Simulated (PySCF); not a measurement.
**C₄H₁₃N₃OSi (SMILES CN(C)C(=O)C[SiH](N)N): density, localisation and related maps**

```yaml
atoms:
  - { symbol: C, position_ang: [2.6439, -0.0466, -0.3205] }
  - { symbol: N, position_ang: [1.6009, 0.6139, 0.4208] }
  - { symbol: C, position_ang: [2.0661, 1.5386, 1.4293] }
  - { symbol: C, position_ang: [0.2744, 0.3710, 0.2965] }
  - { symbol: O, position_ang: [-0.5403, 0.9694, 0.9873] }
  - { symbol: C, position_ang: [-0.1806, -0.6368, -0.7107] }
  - { symbol: Si, position_ang: [-2.0662, -0.7925, -0.5023] }
  - { symbol: N, position_ang: [-2.5409, -2.1006, -1.5337] }
  - { symbol: N, position_ang: [-2.7240, 0.7205, -1.0238] }
  - { symbol: H, position_ang: [3.3696, 0.6961, -0.6614] }
  - { symbol: H, position_ang: [2.2417, -0.5609, -1.1872] }
  - { symbol: H, position_ang: [3.1681, -0.7728, 0.3101] }
  - { symbol: H, position_ang: [2.6359, 2.3487, 0.9677] }
  - { symbol: H, position_ang: [2.7023, 1.0247, 2.1544] }
  - { symbol: H, position_ang: [1.1958, 1.9492, 1.9368] }
  - { symbol: H, position_ang: [0.3117, -1.5921, -0.5412] }
  - { symbol: H, position_ang: [0.0838, -0.2994, -1.7124] }
  - { symbol: H, position_ang: [-2.4080, -1.2804, 0.8353] }
  - { symbol: H, position_ang: [-3.5091, -2.3716, -1.5040] }
  - { symbol: H, position_ang: [-2.2369, -2.0825, -2.4938] }
  - { symbol: H, position_ang: [-3.7255, 0.7942, -1.1179] }
  - { symbol: H, position_ang: [-2.3731, 1.5296, -0.5336] }
```

Geometry: GFN2-xTB.

The calculation used PySCF, PBE0/pcSseg-1, SCF density, gas phase, non-relativistic.

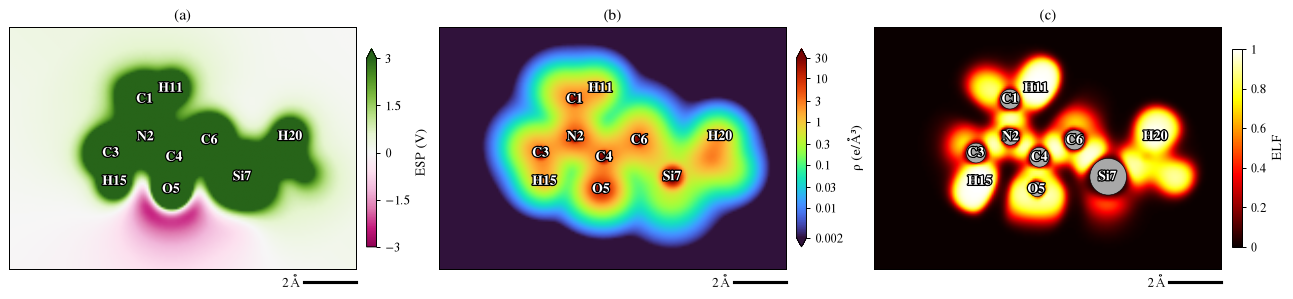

Figure 1. (a) electrostatic potential; (b) total electron density; (c) ELF on the plane of atoms C3, N2 and C4. Grey discs cover the atomic cores in the ELF map.

**What do the fields say about this system?**

The section cuts through C, N, O, Si and H sites. C–O (1.22 Å): the density is about 3.2 e/Å³ at the midpoint; the ELF peaks at about 0.85 between the atoms: a short, multiple covalent bond. C–N (1.35 Å): ρ is about 2.3 e/Å³ halfway; the ELF peaks at about 0.90 between the atoms: a covalent bond. C–C (1.50 Å): ρ at the midpoint is about 1.8 e/Å³; the ELF peaks at about 0.95 between the atoms; localised, covalent bonding. C–Si (1.90 Å): ρ is about 0.93 e/Å³ halfway; the ELF peaks at about 1 between the atoms (localised, covalent bonding). C–N (1.44 Å): ρ is about 1.9 e/Å³ halfway; the ELF peaks at about 0.95 between the atoms, as expected for localised, covalent bonding. The ELF also peaks beside O5, away from the bonds: lone-pair regions. In this plane, outside the dense part of the molecule, the potential is most negative (−2.3 V) near O5.

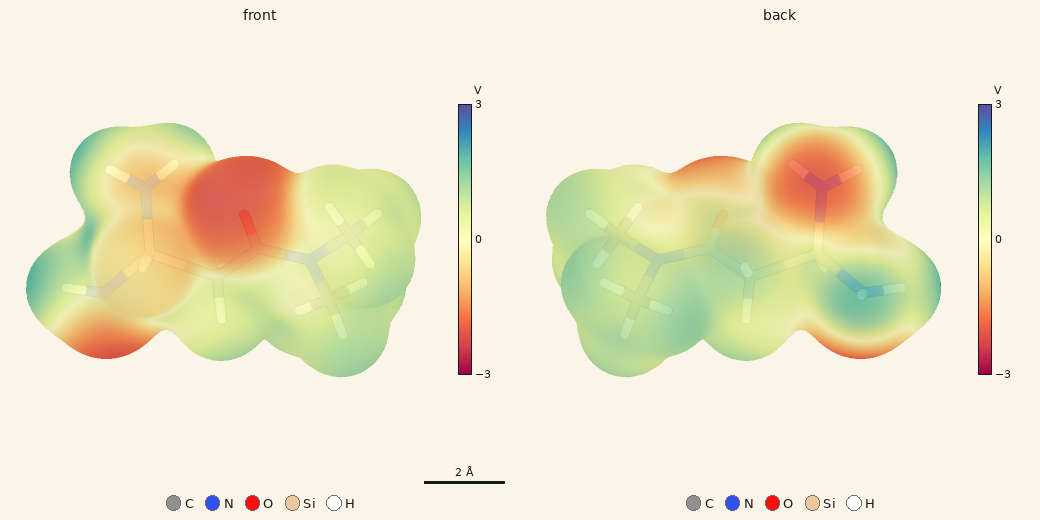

Figure 2. The molecular electrostatic potential painted on the density surface at 0.004 e/bohr³, seen from the front and from behind; red is negative and blue positive.

**Where is the surface potential most negative and most positive?**

The most negative region (about −2.1 V, or −48 kcal/mol for a unit charge) lies over O5 and N8, the most positive (about +1.8 V, or +42 kcal/mol for a unit charge) over H19, H20 and H21.

**How polar is the molecule by this calculation?**

Its dipole moment is 2.75 D.

Timing: the PBE0/pcSseg-1 NMR shielding run behind this (22 atoms in its input) took 1.8 min of wall time on one thread of Arm Neoverse N1, with a peak memory of 1.1 GiB. The host was shared with other jobs, which can slow a run.
